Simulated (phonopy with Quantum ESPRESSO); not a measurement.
# Atomic motion in the optical modes of GeBr₂

A single layer of GeBr₂ with a hexagonal cell, 3.2 Å from its lowest to its highest nuclei. Drawn are two of the zone-centre modes. The arrows give direction and relative size of each atom's displacement. Modes computed with LDA in Quantum ESPRESSO and phonopy by finite displacements in a 1 × 1 × 1 supercell.

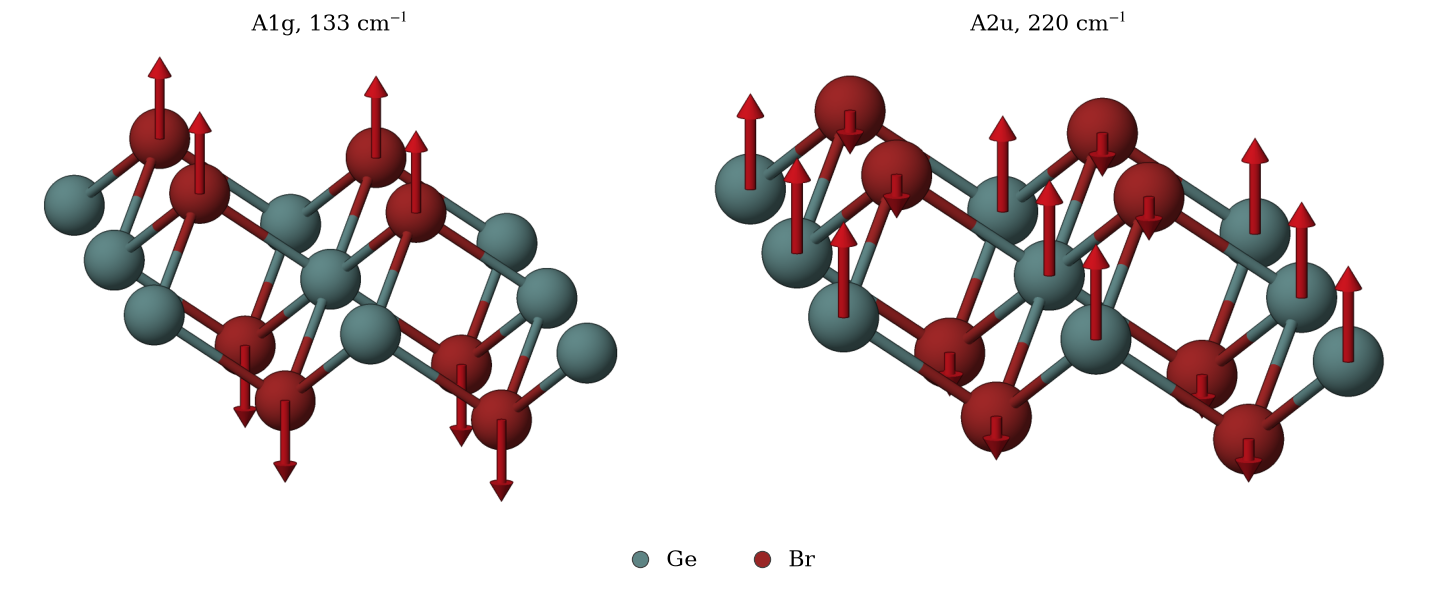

The A1g mode at 133 cm⁻¹: the Ge atom stays at rest and the Br atoms move. The A2u mode at 220 cm⁻¹: Ge has 69 % of the kinetic energy.

Cost of the run (Quantum ESPRESSO, forces on displaced supercells, LDA, GeBr2, 3 atoms, k-mesh 12×12×1, supercell 1×1×1): 4.1 min of wall time on 2 threads of Intel Xeon 6975P-C (Granite Rapids), shared host.

[This study's Quantum ESPRESSO runs used version 7.5.]
